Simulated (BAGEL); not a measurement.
**C2H7NSi (SMILES NC1C[SiH2]1) at PBE0/def2-SVP (density fitting with cc-pvqz-jkfit)**

What is the energy change on altering one bond length of C2H7NSi at PBE0/def2-SVP (density fitting with cc-pvqz-jkfit)? 

The calculation is run with BAGEL 1.2.2.

2 further runs of the same task are left out: 1 that didn't finish, 1 set aside as unsound or not needed.

## Step 1: The structure to begin with

The species is C2H7NSi (11 atoms), meant as a singlet with charge 0. SMILES: `NC1C[SiH2]1`. The shape is that of a PBE0-D4/def2-TZVP optimisation. This is one conformer, not always the lowest.

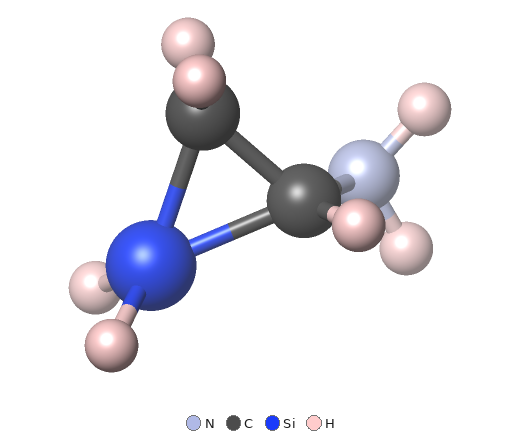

Viewed from a chosen angle; nitrogen light blue, carbon dark grey, silicon blue, hydrogen pink.

## Step 2: The energy at PBE0/def2-SVP (density fitting with cc-pvqz-jkfit)

calc.json

```json
{ "bagel": [

{
  "title": "molecule",
  "basis": "svp",
  "df_basis": "cc-pvqz-jkfit",
  "angstrom": true,
  "geometry": [
    { "atom": "N", "xyz": [   -1.337200,    0.826100,   -0.314200 ] },
    { "atom": "C", "xyz": [    0.048100,    0.587400,   -0.015100 ] },
    { "atom": "C", "xyz": [    0.296100,   -0.519700,    1.025200 ] },
    { "atom": "Si", "xyz": [    0.845000,   -0.955900,   -0.685100 ] },
    { "atom": "H", "xyz": [   -1.450400,    1.288300,   -1.206000 ] },
    { "atom": "H", "xyz": [   -1.774000,    1.401500,    0.397500 ] },
    { "atom": "H", "xyz": [    0.701400,    1.454200,    0.118600 ] },
    { "atom": "H", "xyz": [    1.025100,   -0.311700,    1.801300 ] },
    { "atom": "H", "xyz": [   -0.607900,   -0.997000,    1.390600 ] },
    { "atom": "H", "xyz": [    2.288700,   -0.939900,   -1.005500 ] },
    { "atom": "H", "xyz": [    0.030300,   -1.890100,   -1.486800 ] }
  ]
},
{
  "title": "ks",
  "xc_func": "pbe0"
},
{
  "title": "print",
  "file": "orbitals.molden",
  "orbitals": true
}

]}
```

The run is started by

```bash
BAGEL_NUM_THREADS=1 BAGEL calc.json > calc.out
```

Log:

```text
* using 1 threads per process

  ===============================================================
  ===============================================================

  *** Geometry ***

  { "atom" : "N", "xyz" : [     -2.526942,      1.561103,     -0.593752 ] },
  { "atom" : "C", "xyz" : [      0.090896,      1.110025,     -0.028535 ] },
  { "atom" : "C", "xyz" : [      0.559548,     -0.982091,      1.937347 ] },
  { "atom" : "Si", "xyz" : [      1.596819,     -1.806389,     -1.294651 ] },
  { "atom" : "H", "xyz" : [     -2.740859,      2.434534,     -2.279010 ] },
  { "atom" : "H", "xyz" : [     -3.352374,      2.648451,      0.751166 ] },
  { "atom" : "H", "xyz" : [      1.325454,      2.748040,      0.224122 ] },
  { "atom" : "H", "xyz" : [      1.937158,     -0.589028,      3.403964 ] },
  { "atom" : "H", "xyz" : [     -1.148765,     -1.884057,      2.627853 ] },
  { "atom" : "H", "xyz" : [      4.325016,     -1.776154,     -1.900120 ] },
  { "atom" : "H", "xyz" : [      0.057259,     -3.571771,     -2.809645 ] },

  Number of auxiliary basis functions:      823

  Since a DF basis is specified, we compute 2- and 3-index integrals:
    o Being stored without compression. Storage requirement is 0.059 GB

  Number of basis functions:       95
  Number of electrons      :       40

    * METHOD: MOLECULE                             1.15

  *** Kohn-Sham DFT ***

    * Removing 21571 points whose weight is below 1.00e-10
    * Grid points: 142395

  === Nuclear Repulsion ===
   165.7879334065

       - DIIS with orbital gradients will be used.

  === KS iteration (pbe0 / svp) ===
      0       -393.79487691          0.13256853           0.92
      1       -397.21986150          0.11484324           0.83
      2       -393.97733546          0.17073595           0.93
      3       -419.14838467          0.08287869           0.83
      4       -422.33185319          0.05654943           0.83
      5       -423.31030222          0.03748418           0.86
      6       -423.89988715          0.02049854           0.81
      7       -424.12509124          0.00531923           0.77
      8       -424.13811550          0.00235542           0.77
      9       -424.14103184          0.00054020           0.75
     10       -424.14117852          0.00009766           0.74
     11       -424.14118355          0.00003502           0.74
     12       -424.14118418          0.00001198           0.79
     13       -424.14118425          0.00000240           0.75
     14       -424.14118425          0.00000184           0.77
     15       -424.14118426          0.00000046           0.75
     16       -424.14118426          0.00000010           0.79
     17       -424.14118426          0.00000004           0.84
     18       -424.14118426          0.00000001           0.83
     19       -424.14118426          0.00000001           0.89
    * SCF iteration converged.

    * Permanent dipole moment:
           (   -0.026645,    -0.506282,    -0.006003) a.u.

    * METHOD: KS                                  17.75

    * METHOD: PRINT                                0.05

  ===============================================================
```

It took 20 s on 1 thread of AMD EPYC 7R43 (Zen 3), shared host; peak memory 0.61 GiB.

## Step 3: The distorted shape at the same level

calc.json

```json
{ "bagel" : [

{
  "title" : "molecule",
  "basis" : "svp",
  "df_basis" : "cc-pvqz-jkfit",
  "angstrom" : true,
  "geometry" : [
    { "atom" : "N", "xyz" : [   -1.533181,    0.566071,   -0.354308 ] },
    { "atom" : "C", "xyz" : [   -0.147881,    0.327371,   -0.055208 ] },
    { "atom" : "C", "xyz" : [    0.100119,   -0.779729,    0.985092 ] },
    { "atom" : "Si", "xyz" : [    0.649019,   -1.215929,   -0.725208 ] },
    { "atom" : "H", "xyz" : [   -1.646381,    1.028271,   -1.246108 ] },
    { "atom" : "H", "xyz" : [   -1.969981,    1.141471,    0.357392 ] },
    { "atom" : "H", "xyz" : [    0.701400,    1.454200,    0.118600 ] },
    { "atom" : "H", "xyz" : [    0.829119,   -0.571729,    1.761192 ] },
    { "atom" : "H", "xyz" : [   -0.803881,   -1.257029,    1.350492 ] },
    { "atom" : "H", "xyz" : [    2.092719,   -1.199929,   -1.045608 ] },
    { "atom" : "H", "xyz" : [   -0.165681,   -2.150129,   -1.526908 ] }
  ]
},
{ "title" : "ks", "xc_func" : "pbe0" },
{ "title" : "print", "file" : "orbitals.molden", "orbitals" : true }

]}
```

The run is started by

```bash
BAGEL_NUM_THREADS=1 BAGEL calc.json > calc.out
```

Log:

```text
* using 1 threads per process

  ===============================================================
  ===============================================================

  *** Geometry ***

  { "atom" : "N", "xyz" : [     -2.897292,      1.069719,     -0.669545 ] },
  { "atom" : "C", "xyz" : [     -0.279455,      0.618642,     -0.104328 ] },
  { "atom" : "C", "xyz" : [      0.189197,     -1.473474,      1.861554 ] },
  { "atom" : "Si", "xyz" : [      1.226468,     -2.297773,     -1.370445 ] },
  { "atom" : "H", "xyz" : [     -3.111209,      1.943151,     -2.354803 ] },
  { "atom" : "H", "xyz" : [     -3.722725,      2.157068,      0.675373 ] },
  { "atom" : "H", "xyz" : [      1.325454,      2.748040,      0.224122 ] },
  { "atom" : "H", "xyz" : [      1.566808,     -1.080411,      3.328171 ] },
  { "atom" : "H", "xyz" : [     -1.519115,     -2.375441,      2.552060 ] },
  { "atom" : "H", "xyz" : [      3.954666,     -2.267537,     -1.975913 ] },
  { "atom" : "H", "xyz" : [     -0.313092,     -4.063155,     -2.885438 ] },

  Number of auxiliary basis functions:      823

  Since a DF basis is specified, we compute 2- and 3-index integrals:
    o Being stored without compression. Storage requirement is 0.059 GB

  Number of basis functions:       95
  Number of electrons      :       40

    * METHOD: MOLECULE                             1.04

  *** Kohn-Sham DFT ***

    * Removing 21171 points whose weight is below 1.00e-10
    * Grid points: 142795

  === Nuclear Repulsion ===
   164.4330562537

       - DIIS with orbital gradients will be used.

  === KS iteration (pbe0 / svp) ===
      0       -393.79748055          0.13276998           1.01
      1       -398.97262037          0.11257446           0.82
      2       -398.29012059          0.14457354           0.89
      3       -421.93741980          0.05513765           0.80
      4       -422.92862382          0.04435456           0.76
      5       -423.51375801          0.03184225           0.82
      6       -423.78516148          0.02327846           0.89
      7       -424.10245729          0.00311381           0.88
      8       -424.10790119          0.00100795           0.77
      9       -424.10849083          0.00025044           0.77
     10       -424.10851719          0.00010736           0.79
     11       -424.10852302          0.00002822           0.81
     12       -424.10852337          0.00001493           0.85
     13       -424.10852350          0.00000215           0.90
     14       -424.10852350          0.00000079           0.96
     15       -424.10852350          0.00000018           0.80
     16       -424.10852350          0.00000008           0.83
     17       -424.10852350          0.00000004           0.90
     18       -424.10852350          0.00000001           0.85
    * SCF iteration converged.

    * Permanent dipole moment:
           (    0.117515,    -0.341322,     0.021918) a.u.

    * METHOD: KS                                  17.71

    * METHOD: PRINT                                0.06

  ===============================================================
```

Run time: 20 s. Hardware: 1 thread of AMD EPYC 7R43 (Zen 3), shared host; peak memory 0.62 GiB.

## Step 4: Summary of results

Level: PBE0/def2-SVP (density fitting with cc-pvqz-jkfit).

| quantity | value |
| --- | --- |
| first shape: total energy | -424.14118 Eh |
| first shape: dipole moment | 1.29 D |
| first shape: HOMO energy | -6.21 eV |
| first shape: LUMO energy | 0.82 eV |
| first shape: HOMO–LUMO gap | 7.03 eV |
| distorted shape: total energy | -424.10852 Eh |
| distorted shape: dipole moment | 0.92 D |
| distorted shape: HOMO energy | -6.23 eV |
| distorted shape: LUMO energy | 0.58 eV |
| distorted shape: HOMO–LUMO gap | 6.81 eV |
| energy change with the C2–H7 bond stretched from 1.094 to 1.422 Å | 0.889 eV |

What this shows: With the C2–H7 bond stretched from 1.094 to 1.422 Å the energy rises by 0.89 eV (85.8 kJ/mol). The first shape isn't relaxed at this level, so the change isn't measured from a minimum.
